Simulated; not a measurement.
# Bi3B2: one candidate structure, part 2 of 2

Aim: relax Bi3B2 from this start, tetradymite type (R-3m, No. 166), and see where it ends.

DFT PBE, scalar-relativistic, plane waves, PAW. The steps go on from the part before.

### Step 4. Full relaxation

The input, input.yaml:

```yaml
crystal:
  lattice:
    - [1.900483977, 1.0972449357, 8.7642308664]
    - [-1.900483977, 1.0972449357, 8.7642308664]
    - [0.0, -2.1944898714, 8.7642308664]
  atoms:
    - { symbol: B, position: [0.398020511, 0.398020511, 0.398020511] }
    - { symbol: B, position: [0.601979489, 0.601979489, 0.601979489] }
    - { symbol: Bi, position: [0.0, 0.0, 0.0] }
    - { symbol: Bi, position: [0.2255187295, 0.2255187295, 0.2255187295] }
    - { symbol: Bi, position: [0.7744812705, 0.7744812705, 0.7744812705] }
basis:
  ecutwfc: 420
kpoints:
  mp_grid: { grid: [12, 12, 12] }
hamiltonian:
  xc: pbe
scf:
  occupations: { method: gaussian, width: 0.1 }
output:
  forces: true
  stress: true
  eigenvalues: true
  write_density: true
  write_potential: true
  elf: true
  volumetric_format: npy
relax:
  adjacent_minimum: "off"
  f_tol: 0.01
  max_steps: 80
  cell: { stress_tol: 0.05 }
```

Launch:

```bash
$ dft run input.yaml --threads 1 --pin off --max-ram 2560MiB --backend cpu --events-out ev --progress --plain --runs-dir out
```

The log of the run:

```text
Warning: RAYON_NUM_THREADS=1 ignored (pool sized by the plan → 1); use --threads N
basis.fft_grid_basis auto: the FFT boxes are laid along the combinations [[1, -1, 0], [0, 1, 0], [0, -1, 1]] of the cell's own vectors, 3.801, 9.035 and 3.801 Å long. The dense box has 27×64×27 points. Along the cell's own vectors, as sized, it would have 64×64×64, 5.62 times as many. Of the 12 symmetry operations that the crystal satisfies within crystal.symmetry.tolerance (time reversal apart; of a slab, those that keep its plane) the dense box along the cell's own vectors carries 12, and the one as laid loses 8 of those. basis.fft_grid_basis: typed keeps the cell's own vectors: state it where this run's energies or levels are differenced outside the engine with another run's, or held beside a run that keeps those vectors. Those combinations have planes normal to reciprocal vector 3, as the cell's own vectors have. Each planar average written beside output.write_density, output.write_potential has a row for each plane of the box: 27. The volumetric files lie along those combinations, not along the cell's own vectors: a cube or XSF file states them, and fields.json those of NumPy files.
Engine: dft, aarch64-unknown-linux-gnu
Pseudopotentials: kind: paw
Pseudopotential: B, paw, valence charge 3, recommended cutoff 420 eV (normal), B.paw
Pseudopotential: Bi, paw, valence charge 15, recommended cutoff 420 eV (normal), Bi.paw
Functional definition: PBE
  parameter kappa = 0.804
  parameter beta = 0.06672455060314922
  exchange = pbe_x(kappa = kappa, mu = beta*pi^2/3)
  correlation = pbe_c(beta = beta)
Crystal: 5 atoms, lattice volume = 109.656 Å³
Basis set: ecut = 420 eV, 2153 PW (Γ), FFT grids on a1−a2, a2, −a2+a3, exchange–correlation on 54×128×54 points (8 copies of the dense FFT grid, shifted against one another)
Bands: 31, of which v1, the nominal top of the filled ones, is band 26 counted from 1 (25 counted from 0)
Symmetry: 12 space group operations
Space group: R-3m (ITA 166), of the structure as read, at distance tolerance 4.8e-5 Å
k-points: 189 of 1728
Non-local potential: B, projectors of the file, l = 0: 2, l = 1: 2, l = 2: 1
Non-local potential: Bi, projectors of the file, l = 0: 2, l = 1: 2, l = 2: 2, l = 3: 2
PAW form: soft (Blöchl's): semilocal exchange-correlation on the pseudo side does not see the compensation charge
PAW one-centre angular grid: B, 110 points (default); XC on 64 Gauss nodes
PAW one-centre angular grid: Bi, 590 points (default); XC on 64 Gauss nodes
Initial density: superposition of atomic densities (neutral atoms: chi_scale 0, normalization atom), corrected by the library's trained network
Initial wavefunctions: pseudopotential atomic-orbital guess
Functional: x = pbe(κ = 0.804, μ = 0.2195149727645171), c = pbe(β = 0.06672455060314922)
SCF iter   1: F=—  HF=-37497.415545 eV  |F-HF|=—  |Δ(HF+E_count)|=         —  Δρ=2.27e-3  dr2=1.63e-2  ethr=1.77e-3  ⟨swp⟩=5.7  Hψ=25159  notcnv=0
preconditioner: auto → Kerker (q_TF=auto, 2.401 Å⁻¹)  [metal: Δε(μ)=0.011 eV  Ē_g=18.296 eV  σ=0.100 eV  W_gap=0.06  n_scr=30 (ndim 8)  ℏωp=25.3 eV  f_vac=0.003  D(μ)=1.63/eV (n_scr^D=4)]
SCF iter   2: F=—  HF=-37497.412154 eV  |F-HF|=—  |Δ(HF+E_count)|=   3.39e-3  Δρ=1.10e-3  dr2=5.17e-3  ethr=3.19e-5  ⟨swp⟩=1.1  Hψ=7607  notcnv=0
SCF iter   3: F=—  HF=-37497.411757 eV  |F-HF|=—  |Δ(HF+E_count)|=   3.97e-4  Δρ=3.87e-4  dr2=7.62e-4  ethr=1.01e-5  ⟨swp⟩=2.0  Hψ=6704  notcnv=0
SCF iter   4: F=—  HF=-37497.411648 eV  |F-HF|=—  |Δ(HF+E_count)|=   1.09e-4  Δρ=1.33e-4  dr2=7.16e-5  ethr=1.49e-6  ⟨swp⟩=2.3  Hψ=7271  notcnv=0
SCF iter   5: F=—  HF=-37497.411629 eV  |F-HF|=—  |Δ(HF+E_count)|=   1.99e-5  Δρ=6.24e-5  dr2=9.11e-6  ethr=1.40e-7  ⟨swp⟩=2.3  Hψ=8050  notcnv=0
SCF iter   6: F=—  HF=-37497.411632 eV  |F-HF|=—  |Δ(HF+E_count)|=   3.53e-6  Δρ=1.83e-5  dr2=7.86e-7  ethr=1.79e-8  ⟨swp⟩=2.0  Hψ=7433  notcnv=0
SCF iter   7: F=-37497.411632 eV  HF=-37497.411632 eV  |F-HF|=8.89e-9  |Δ(HF+E_count)|=   4.12e-7  Δρ=5.41e-6  dr2=6.30e-8  ethr=1.96e-10  ⟨swp⟩=12.2  Hψ=46996  notcnv=0
SCF 1 converged in 7 iterations: F = -37497.411632 eV  dr2 = 6.30e-8
relax step   1: F+E_penalty+E_count = -37497.41163249 eV  Δ(F+E_penalty+E_count) = +0.000e0 eV  max|allowed force component| = 6.679e-2 eV/Å  Δτ_max = 0.0000 Å  P = -0.025 GPa  Ω = 109.656 Å³  (7 SCF iters, dr2 threshold 1.00e-7 eV, accepted)
Crystal: 5 atoms, lattice volume = 113.033 Å³
Basis set: ecut = 420 eV, 2209 PW (Γ), FFT grids on a1−a2, a2, −a2+a3, exchange–correlation on 54×128×54 points (8 copies of the dense FFT grid, shifted against one another)
Initial density: handed on by an earlier stage of this run
Initial wavefunctions: those handed on with the density
iter 1 solved again at ethr=3.11e-4 eV; its pass at ethr=3.10e-3 eV (dr2=1.59e-1 eV) is discarded
SCF iter   1: F=—  HF=-37497.345786 eV  |F-HF|=—  |Δ(HF+E_count)|=         —  Δρ=8.61e-3  dr2=1.59e-1  ethr=3.11e-4  ⟨swp⟩=1.0  Hψ=33349  notcnv=0
preconditioner: auto → LDOS  [metal: Δε(μ)=0.047 eV  Ē_g=18.361 eV  σ=0.100 eV  W_gap=0.25  n_scr=30 (ndim 8)  ℏωp=24.9 eV  f_vac=0.019  D(μ)=1.27/eV (n_scr^D=4)  β→1.0]
SCF iter   2: F=—  HF=-37497.326044 eV  |F-HF|=—  |Δ(HF+E_count)|=   1.97e-2  Δρ=3.37e-3  dr2=4.36e-2  ethr=3.11e-4  ⟨swp⟩=2.1  Hψ=8678  notcnv=0  defer=1
SCF iter   3: F=—  HF=-37497.317510 eV  |F-HF|=—  |Δ(HF+E_count)|=   8.53e-3  Δρ=4.99e-4  dr2=6.33e-4  ethr=8.55e-5  ⟨swp⟩=2.0  Hψ=7043  notcnv=0  defer=1
SCF iter   4: F=—  HF=-37497.317494 eV  |F-HF|=—  |Δ(HF+E_count)|=   1.61e-5  Δρ=1.36e-4  dr2=2.38e-5  ethr=1.24e-6  ⟨swp⟩=3.0  Hψ=10190  notcnv=0  defer=1
SCF iter   5: F=—  HF=-37497.317490 eV  |F-HF|=—  |Δ(HF+E_count)|=   3.70e-6  Δρ=4.87e-5  dr2=3.59e-6  ethr=4.67e-8  ⟨swp⟩=2.0  Hψ=9705  notcnv=0  defer=1
SCF iter   6: F=-37497.317490 eV  HF=-37497.317490 eV  |F-HF|=7.16e-8  |Δ(HF+E_count)|=   5.81e-7  Δρ=1.07e-5  dr2=2.11e-7  ethr=9.80e-10  ⟨swp⟩=9.5  Hψ=51401  notcnv=0
SCF 2 converged in 6 iterations: F = -37497.317490 eV  dr2 = 2.11e-7
relax step   2: F+E_penalty+E_count = -37497.31748961 eV  Δ(F+E_penalty+E_count) = +9.414e-2 eV  max|allowed force component| = 6.849e-1 eV/Å  Δτ_max = 0.1945 Å  P = +1.640 GPa  Ω = 113.033 Å³  energy of the carried Pulay correction = -1.447e-3 eV  (6 SCF iters, dr2 threshold 5.00e-7 eV, rejected (line search))
Crystal: 5 atoms, lattice volume = 110.874 Å³
Basis set: ecut = 420 eV, 2171 PW (Γ), FFT grids on a1−a2, a2, −a2+a3, exchange–correlation on 54×128×54 points (8 copies of the dense FFT grid, shifted against one another)
iter 1 solved again at ethr=1.88e-4 eV; its pass at ethr=3.10e-3 eV (dr2=9.58e-2 eV) is discarded
SCF iter   1: F=—  HF=-37497.434087 eV  |F-HF|=—  |Δ(HF+E_count)|=         —  Δρ=6.78e-3  dr2=9.39e-2  ethr=1.88e-4  ⟨swp⟩=1.0  Hψ=32314  notcnv=0
preconditioner: auto → Kerker (q_TF=auto, 2.397 Å⁻¹)  [metal: Δε(μ)=0.009 eV  Ē_g=18.275 eV  σ=0.100 eV  W_gap=0.05  n_scr=30 (ndim 8)  ℏωp=25.2 eV  f_vac=0.002  D(μ)=1.65/eV (n_scr^D=4)]
SCF iter   2: F=—  HF=-37497.424269 eV  |F-HF|=—  |Δ(HF+E_count)|=   9.82e-3  Δρ=4.08e-3  dr2=4.17e-2  ethr=1.84e-4  ⟨swp⟩=1.0  Hψ=5859  notcnv=0
SCF iter   3: F=—  HF=-37497.417061 eV  |F-HF|=—  |Δ(HF+E_count)|=   7.21e-3  Δρ=6.21e-4  dr2=9.35e-4  ethr=8.18e-5  ⟨swp⟩=2.0  Hψ=6812  notcnv=0
SCF iter   4: F=—  HF=-37497.417103 eV  |F-HF|=—  |Δ(HF+E_count)|=   4.21e-5  Δρ=1.68e-4  dr2=6.53e-5  ethr=1.83e-6  ⟨swp⟩=2.0  Hψ=7475  notcnv=0
SCF iter   5: F=—  HF=-37497.417105 eV  |F-HF|=—  |Δ(HF+E_count)|=   2.07e-6  Δρ=4.75e-5  dr2=5.58e-6  ethr=1.28e-7  ⟨swp⟩=2.0  Hψ=7724  notcnv=0
SCF iter   6: F=—  HF=-37497.417103 eV  |F-HF|=—  |Δ(HF+E_count)|=   1.49e-6  Δρ=1.44e-5  dr2=3.82e-7  ethr=1.09e-8  ⟨swp⟩=2.2  Hψ=7723  notcnv=0
SCF iter   7: F=—  HF=-37497.417101 eV  |F-HF|=—  |Δ(HF+E_count)|=   1.77e-6  Δρ=4.51e-6  dr2=6.20e-8  ethr=7.49e-10  ⟨swp⟩=2.7  Hψ=9997  notcnv=0
SCF iter   8: F=—  HF=-37497.417101 eV  |F-HF|=—  |Δ(HF+E_count)|=   1.53e-8  Δρ=1.67e-6  dr2=1.02e-8  ethr=1.22e-10  ⟨swp⟩=2.1  Hψ=8092  notcnv=0
SCF iter   9: F=—  HF=-37497.417101 eV  |F-HF|=—  |Δ(HF+E_count)|=   1.78e-9  Δρ=6.41e-7  dr2=1.91e-9  ethr=2.01e-11  ⟨swp⟩=2.0  Hψ=7638  notcnv=0
SCF iter  10: F=—  HF=-37497.417101 eV  |F-HF|=—  |Δ(HF+E_count)|=  1.75e-10  Δρ=2.25e-7  dr2=1.14e-10  ethr=3.74e-12  ⟨swp⟩=2.0  Hψ=7364  notcnv=0
SCF iter  11: F=-37497.417101 eV  HF=-37497.417101 eV  |F-HF|=7.28e-12  |Δ(HF+E_count)|=  1.46e-11  Δρ=6.88e-8  dr2=8.59e-12  ethr=1.00e-12  ⟨swp⟩=6.2  Hψ=27953  notcnv=0
the search or the solves at the SCF's close seem to have found levels that the self-consistency loop had missed (the run counts 1). By its estimate they hold under 1e-12 electrons; where the run keeps them, the occupations were computed again with them
SCF 3 converged in 11 iterations: F = -37497.417101 eV  dr2 = 8.59e-12
relax step   3: F+E_penalty+E_count = -37497.41710142 eV  Δ(F+E_penalty+E_count) = -5.469e-3 eV  max|allowed force component| = 4.255e-2 eV/Å  Δτ_max = 0.0432 Å  P = -0.036 GPa  Ω = 110.874 Å³  energy of the carried Pulay correction = -5.272e-4 eV  (11 SCF iters, accepted)
[... 10 lines left out ...]
relax step   4: F+E_penalty+E_count = -37497.41800843 eV  Δ(F+E_penalty+E_count) = -9.070e-4 eV  max|allowed force component| = 4.645e-2 eV/Å  Δτ_max = 0.0028 Å  P = +0.217 GPa  Ω = 110.515 Å³  energy of the carried Pulay correction = -3.722e-4 eV  (5 SCF iters, dr2 threshold 5.00e-7 eV, accepted)
[... 10 lines left out ...]
relax step   5: F+E_penalty+E_count = -37497.41882142 eV  Δ(F+E_penalty+E_count) = -8.130e-4 eV  max|allowed force component| = 2.212e-2 eV/Å  Δτ_max = 0.0048 Å  P = +0.100 GPa  Ω = 110.893 Å³  energy of the carried Pulay correction = -5.352e-4 eV  (4 SCF iters, dr2 threshold 5.00e-7 eV, accepted)
[... 9 lines left out ...]
relax step   6: F+E_penalty+E_count = -37497.41890383 eV  Δ(F+E_penalty+E_count) = -8.241e-5 eV  max|allowed force component| = 5.634e-4 eV/Å  Δτ_max = 0.0052 Å  P = -0.004 GPa  Ω = 111.102 Å³  energy of the carried Pulay correction = -6.252e-4 eV  (5 SCF iters, dr2 threshold 7.10e-8 eV, accepted)
Initial wavefunctions: pseudopotential atomic-orbital guess (no wavefunctions were taken with the density)
iter 1 solved again at ethr=7.43e-8 eV; its pass at ethr=3.10e-3 eV (dr2=3.79e-5 eV) is discarded
SCF iter   1: F=—  HF=-37497.419283 eV  |F-HF|=—  |Δ(HF+E_count)|=         —  Δρ=1.58e-4  dr2=8.33e-7  ethr=7.43e-8  ⟨swp⟩=3.7  Hψ=43241  notcnv=0
preconditioner: auto → Kerker (q_TF=auto, 2.396 Å⁻¹)  [metal: Δε(μ)=0.009 eV  Ē_g=18.292 eV  σ=0.100 eV  W_gap=0.05  n_scr=30 (ndim 8)  ℏωp=25.2 eV  f_vac=0.004  D(μ)=1.94/eV (n_scr^D=4)]
SCF iter   2: F=—  HF=-37497.419495 eV  |F-HF|=—  |Δ(HF+E_count)|=   2.11e-4  Δρ=8.01e-5  dr2=2.15e-7  ethr=1.63e-9  ⟨swp⟩=2.0  Hψ=7281  notcnv=0
SCF iter   3: F=—  HF=-37497.419571 eV  |F-HF|=—  |Δ(HF+E_count)|=   7.69e-5  Δρ=2.17e-6  dr2=7.65e-9  ethr=4.21e-10  ⟨swp⟩=2.0  Hψ=7689  notcnv=0
SCF iter   4: F=—  HF=-37497.419572 eV  |F-HF|=—  |Δ(HF+E_count)|=   1.71e-8  Δρ=1.04e-6  dr2=3.20e-9  ethr=1.50e-11  ⟨swp⟩=2.0  Hψ=8044  notcnv=0
SCF iter   5: F=—  HF=-37497.419572 eV  |F-HF|=—  |Δ(HF+E_count)|=   6.10e-9  Δρ=3.03e-7  dr2=3.85e-10  ethr=6.28e-12  ⟨swp⟩=2.0  Hψ=6962  notcnv=0
SCF iter   6: F=-37497.419572 eV  HF=-37497.419572 eV  |F-HF|=1.46e-11  |Δ(HF+E_count)|=  1.75e-10  Δρ=1.15e-7  dr2=2.76e-11  ethr=1.00e-12  ⟨swp⟩=5.4  Hψ=31282  notcnv=0
SCF 7 converged in 6 iterations: F = -37497.419572 eV  dr2 = 2.76e-11
relax step   7: F+E_penalty+E_count = -37497.41957152 eV  Δ(F+E_penalty+E_count) = -6.677e-4 eV  max|allowed force component| = 5.725e-4 eV/Å  Δτ_max = 0.0000 Å  P = -0.002 GPa  Ω = 111.102 Å³  stress off target by 1.53e-2 GPa  SCF on the basis re-selected at this cell (its energy is not comparable with the rows above)  (6 SCF iters)
basis re-selected at this cell: Δ(F+E_penalty+E_count) = -6.677e-4 eV, ΔP = +0.002 GPa vs the last step (what re-selecting the basis moved, of the pressure what is left beyond the Pulay correction that the steps carried, after the strain that the cell walked since its last selection, with what the two solves' SCF thresholds leave and, on support functions, any second-order correction that the steps lacked; it is no measure of the basis error at this ecutwfc). This SCF's stress stands 1.53e-2 GPa from its target on what of the cell is left free (relax.cell.stress_tol is 5.00e-2 GPa) and its largest allowed force component is 5.72e-4 eV/Å (relax.f_tol is 1.00e-2 eV/Å): within both
SCF converged after 6 iterations
Free energy (F): -37497.419572 eV
Harris-Foulkes:  -37497.419572 eV  (|F-HF|=1.46e-11)
Internal energy: -37497.409852 eV  (E = F + TS)
E sigma→0 (E₀):  -37497.414712 eV
Entropy (-TS):   -0.009720 eV (-1.944 meV/atom)
Fermi energy:    10.957411 eV
--- Per-component energies (eV) ---
  E_band       = -242.622163
  E_kinetic    = 993.797814
  E_local      = -4500.765668  (includes V_loc(G=0)·N_el)
  E_nonlocal   = 1706.873665
  E_hartree    = 1463.862384
  E_xc         = -514.634880
  E_vxc        = -504.717190  (∫ρ·V_xc dr)
  E_paw        = -32148.083669  (= ΣΔE_a)
  E_vpaw       = -865.534197  (= ΣTr[D̂ρ^β])
  E_aug_tail   = -0.001335  (compensation charges beyond the density's cutoff)
  E_ewald      = -4498.458162
  E_smearing   = -0.009720  (= −TS)
  E_closure    = -0.000000  (closes the sum)
  Σ components = -37497.419572   (vs F -37497.419572, Δ=0.00e0)
--- Forces (eV/Å), atoms counted from 1 ---
  atom   1  B      0.00000000    -0.00000000     0.00044283
  atom   2  B     -0.00000000     0.00000000    -0.00044283
  atom   3  Bi     0.00000000     0.00000000    -0.00000000
  atom   4  Bi     0.00000000    -0.00000000     0.00057247
  atom   5  Bi    -0.00000000     0.00000000    -0.00057247
  max |Σ_I F_I| component: 5.35e-18 eV/Å
--- Stress (GPa, compression-positive) ---
       -0.010288      -0.000000      -0.000000
       -0.000000      -0.010288      -0.000000
       -0.000000      -0.000000       0.015256
  P = ⅓ Tr σ = -0.0018 GPa (-0.018 kbar)
--- Band table (eV; the first three rows and the last of 189) ---
  k-point 0: bands = ["-12.1888", "-12.1453", "-12.1453", "-12.1361", "-12.1361", "-11.7507", "-11.7507", "-11.7463", "-11.7463", "-11.7444", "-11.7386", "-11.6974", "-11.6974", "-11.6951", "-11.6951", "-2.8831", "-1.6038", "-0.3823", "5.6250", "6.8963", "10.8437", "10.8437", "11.0020", "11.0020", "12.2017", "12.4199", "12.7521", "12.7521", "13.5562", "13.6958", "14.5538"]
  k-point 1: bands = ["-12.1867", "-12.1463", "-12.1432", "-12.1383", "-12.1344", "-11.7526", "-11.7489", "-11.7471", "-11.7413", "-11.7396", "-11.7350", "-11.6998", "-11.6979", "-11.6966", "-11.6945", "-2.7913", "-1.5217", "-0.3079", "5.6501", "6.9340", "9.8931", "10.2514", "10.4191", "10.9478", "11.6452", "12.5730", "12.9137", "12.9966", "13.7135", "14.1357", "14.8249"]
  k-point 2: bands = ["-12.1820", "-12.1505", "-12.1430", "-12.1418", "-12.1242", "-11.7592", "-11.7522", "-11.7379", "-11.7320", "-11.7284", "-11.7235", "-11.7066", "-11.6997", "-11.6980", "-11.6928", "-2.5183", "-1.2797", "-0.0953", "5.6516", "6.9551", "8.6480", "8.8707", "9.7969", "10.4517", "10.5194", "12.2799", "13.0019", "13.1983", "14.2044", "14.6242", "15.0873"]
  k-point 188: bands = ["-12.1888", "-12.1452", "-12.1452", "-12.1362", "-12.1362", "-11.7519", "-11.7519", "-11.7448", "-11.7448", "-11.7438", "-11.7391", "-11.7021", "-11.7021", "-11.6908", "-11.6908", "-2.7518", "-2.0042", "0.0884", "4.4801", "8.9000", "10.4509", "10.8213", "10.8213", "11.0485", "11.0485", "12.6184", "12.6184", "12.6768", "13.5737", "14.2054", "14.9746"]
--- Relaxed structure (6 steps of the walk, 5 accepted, 1 SCFs on fresh bases) ---
  F+E_penalty+E_count = -37497.41957152 eV   max|allowed force component| = 5.725e-4 eV/Å   (the final SCF, on the basis selected at the relaxed cell)
  cell:  # Å, volume = 111.1024 Å³
    - [1.8926996141482832, 1.092750631723612, 8.95301590359801]
    - [-1.8926996141482832, 1.092750631723612, 8.95301590359801]
    - [-2.295803265801792e-34, -2.185501263447224, 8.95301590359801]
  atoms:
    - { symbol: B, position: [0.39651108116251815, 0.39651108116251815, 0.39651108116251815] }
    - { symbol: B, position: [0.6034889188374818, 0.6034889188374818, 0.6034889188374818] }
    - { symbol: Bi, position: [6.597739921203771e-20, 6.59773992120377e-20, 6.597739921203764e-20] }
    - { symbol: Bi, position: [0.2274415712124621, 0.2274415712124621, 0.2274415712124621] }
    - { symbol: Bi, position: [0.7725584287875379, 0.7725584287875379, 0.7725584287875379] }
```

It took 5 min on 1 thread of Arm Neoverse V2, shared host; peak memory 0.72 GiB.

The steps of the relaxation:

```
step  energy from step 1 (eV/cell)  largest force component (eV/Å)  pressure (GPa)  volume (Å³)
   1                        0.0000                          0.0668           -0.02       109.66
   2                        0.0941                          0.6849            1.64       113.03
   3                       -0.0055                          0.0426           -0.04       110.87
   4                       -0.0064                          0.0464            0.22       110.51
   5                       -0.0072                          0.0221            0.10       110.89
   6                       -0.0073                          0.0006            0.00       111.10
   7                       -0.0079                          0.0006            0.00       111.10
```

Step 1 is the start. Step 7 repeats the geometry before it on a plane-wave basis chosen anew for that cell, so its energy need not be comparable with the rows above. Step 2 was tried and not accepted.

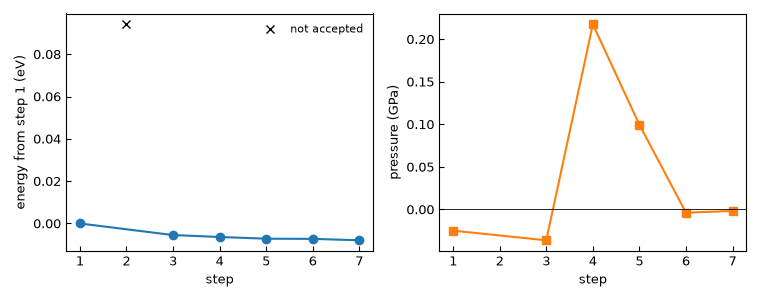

Energy and pressure along the relaxation.

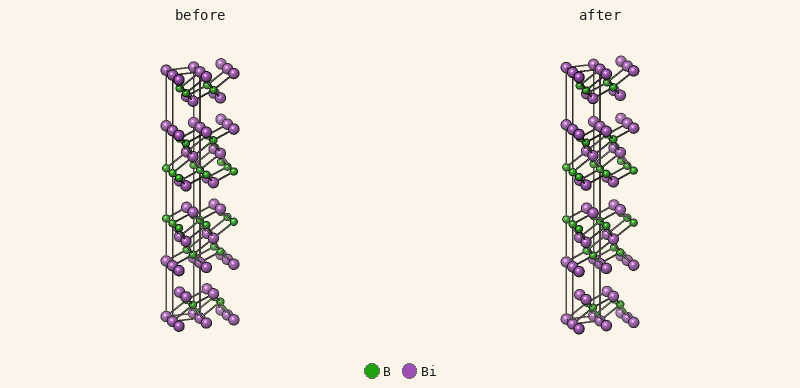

Before and after, at one scale.

Lengths and angles in the start's conventional setting:

|  | before | after | change |
| --- | --- | --- | --- |
| a (Å) | 3.801 | 3.785 | -0.4 % |
| b (Å) | 3.801 | 3.785 | -0.4 % |
| c (Å) | 26.293 | 26.859 | +2.2 % |
| volume (Å³/atom) | 21.93 | 22.22 | +1.3 % |
| shortest distance (Å) | 2.470 | 2.468 | -0.1 % |
| space group (0.01 Å) | R-3m | R-3m | same |

Forces and stress were held to the start's 12 operations: a distortion of lower symmetry was not tested.

The maps below are laid out on this run's own conventional cell (a, b, c = 3.785, 3.785, 26.859 Å).

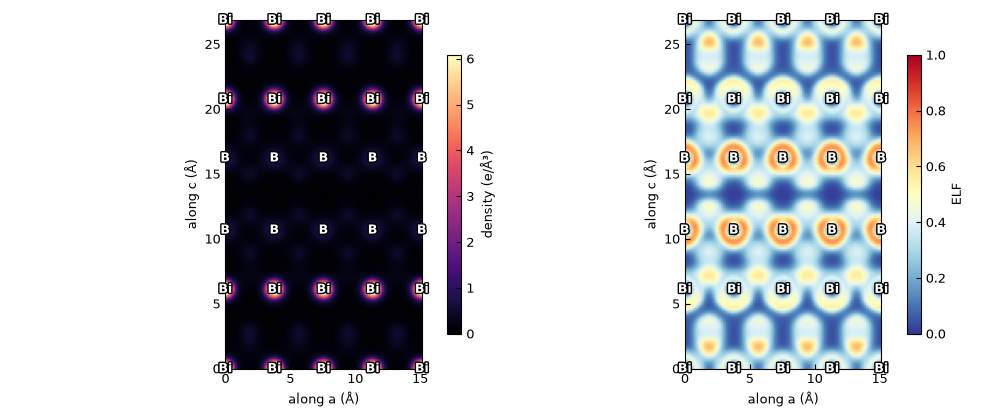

Density (left) and ELF (right) in a lattice plane of the grid's cell (edges 3.79 and 26.86 Å, at 0.000 of the third edge), which holds B and Bi. Only atoms in the plane are labelled; the density scale stops at 6.08 e/Å³. Both are smooth fields of the valence electrons: close to the nuclei they are not physical.

The highest ELF values outside the cores: 0.80 on the B–Bi line, 0.8 Å from B; 0.75 in the shell around B, 0.8 Å from B; 0.75 beside B, off the lines to its neighbours, 0.8 Å from B.

### Step 5. Results

The summary covers parts 1 to 2. Changes of volume or cell count from the first structure of part 1.

Formation energies count from the elements, computed with the same settings in runs not shown here.

```
                          quantity                                                                        value
               cell (conventional)  a = 3.785 Å, b = 3.785 Å, c = 26.859 Å, α = 90.00°, β = 90.00°, γ = 120.00°
                       space group                                                               R-3m (No. 166)
                            volume                                                                22.22 Å³/atom
                   gap on the mesh                                                                 none (metal)
formation energy from the elements                                                               +0.813 eV/atom
```

What this shows: The space group stayed R-3m, and from the first guess the volume went from 21.35 to 22.22 Å³/atom. The formation energy of +0.81 eV/atom is positive, so the elements lie lower than this structure; another structure of the compound can lie lower. The runs treat Bi without spin-orbit coupling.
